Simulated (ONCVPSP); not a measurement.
## Run report: Bi, pseudopotential generation

Bismuth (Bi, Z = 83), core [Xe] 4f14 5d10, reference valence 6s2 6p3, valence charge 5. Level asked for: ONCV potential, LDA (Perdew-Wang 92), scalar-relativistic, made with ONCVPSP 4.0.1.

### The input
```
# ATOM AND REFERENCE CONFIGURATION
# atsym  z   nc   nv     iexc    psfile
  Bi 83.00   13    2  -001012      upf
#
#   n    l    f
    1    0    2.00
    2    0    2.00
    2    1    6.00
    3    0    2.00
    3    1    6.00
    3    2   10.00
    4    0    2.00
    4    1    6.00
    4    2   10.00
    4    3   14.00
    5    0    2.00
    5    1    6.00
    5    2   10.00
    6    0    2.00
    6    1    3.00
#
# PSEUDOPOTENTIAL AND OPTIMIZATION
# lmax
    2
#
#   l,   rc,      ep,       ncon, nbas, qcut
    0    1.95    0.00    4    8    3.80
    1    1.95    0.00    4    7    4.50
    2    1.90    0.28    3    5    4.50
#
# LOCAL POTENTIAL
# lloc, lpopt,  rc(5),   dvloc0
    4    4    1.90   -1.00
#
# VANDERBILT-KLEINMAN-BYLANDER PROJECTORs
# l, nproj, debl
    0    2    1.40
    1    2    3.40
    2    1    2.90
#
# MODEL CORE CHARGE
# icmod, fcfact, rcfact
    0    0.00    0.00
#
# LOG DERIVATIVE ANALYSIS
# epsh1, epsh2, depsh
   -2.00    5.00    0.02
#
# OUTPUT GRID
# rlmax, drl
    6.00    0.01
#
# TEST CONFIGURATIONS
# ncnf
    4
# nvcnf
#   n    l    f
    2
    6    0    2.00
    6    1    2.00
#
    2
    6    0    2.00
    6    1    1.00
#
    2
    6    0    2.00
    6    1    0.00
#
    2
    6    0    1.00
    6    1    4.00
#
```

Launched with:
```bash
oncvpsp.x < Bi.dat > Bi.out
```

### The program's output (extracts)
```
ONCVPSP  (Optimized Norm-Conservinng Vanderbilt PSeudopotential)
scalar-relativistic version 4.0.1

#   n    l    f        energy (Ha)
    1    0    2.00    -3.3301525E+03
    2    0    2.00    -5.9838156E+02
    2    1    6.00    -5.1195593E+02
    3    0    2.00    -1.4442886E+02
    3    1    6.00    -1.1974708E+02
    3    2   10.00    -9.4948255E+01
    4    0    2.00    -3.3121553E+01
    4    1    6.00    -2.5034508E+01
    4    2   10.00    -1.5798368E+01
    4    3   14.00    -5.6206749E+00
    5    0    2.00    -5.8074299E+00
    5    1    6.00    -3.5264709E+00
    5    2   10.00    -9.9915966E-01
    6    0    2.00    -5.4235648E-01
    6    1    3.00    -1.7524314E-01

Reference configufation results
  iterations    22
  all-electron total energy (Ha)   -2.15193107D+04

Begin loop to  construct optimized pseudo wave functions
and semi-local pseudopoentials for all angular momenta

   Wellstate for l =  0  n =  7
     eigenvalue =   0.8576
     asymptotic potential =   1.3576
     half-point radius =  3.3944

Calculating optimized projector #   1

 for l=   0

    Fraction of norm inside rc  0.422458
    Optimizing pswf for qcut=   3.80 a_B^-1,  ecut=   7.22 Ha
    Residual kinetic energy error=  9.46D-04 Ha
 ERROR pspot:  first pseudo wave function has node,          program will stop
 ERROR pspot: try changing psp parameters for this l
```

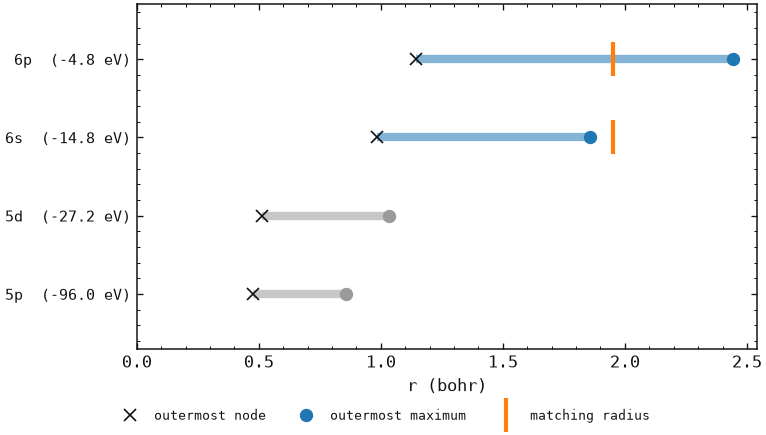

Figure 1. Outer shells of the all-electron reference atom: each bar runs from the outermost node (or the nucleus) to the outermost maximum of u(r); the tick is the radius chosen for the pseudo-wave. Shells without a tick have no pseudo-wave of their own. Levels, nodes and maxima are from ld1.x, scalar-relativistic.

- Radii against the shells: 6s: 1.95 bohr, outside the maximum; 6p: 1.95 bohr, between node and maximum.

### What the run reported

| quantity | value |
| --- | --- |
| outcome | ended with an error |
| hardware | 1 CPU thread, shared host |
| wall time | 0.61 s |

### Diagnosis

The generator stopped with the message “ERROR pspot: first pseudo wave function has node, program will stop”. In words: the optimised pseudo-wave of the first projector has a node, so the radial equation cannot be inverted for a potential. It was at work on the s channel when it stopped.
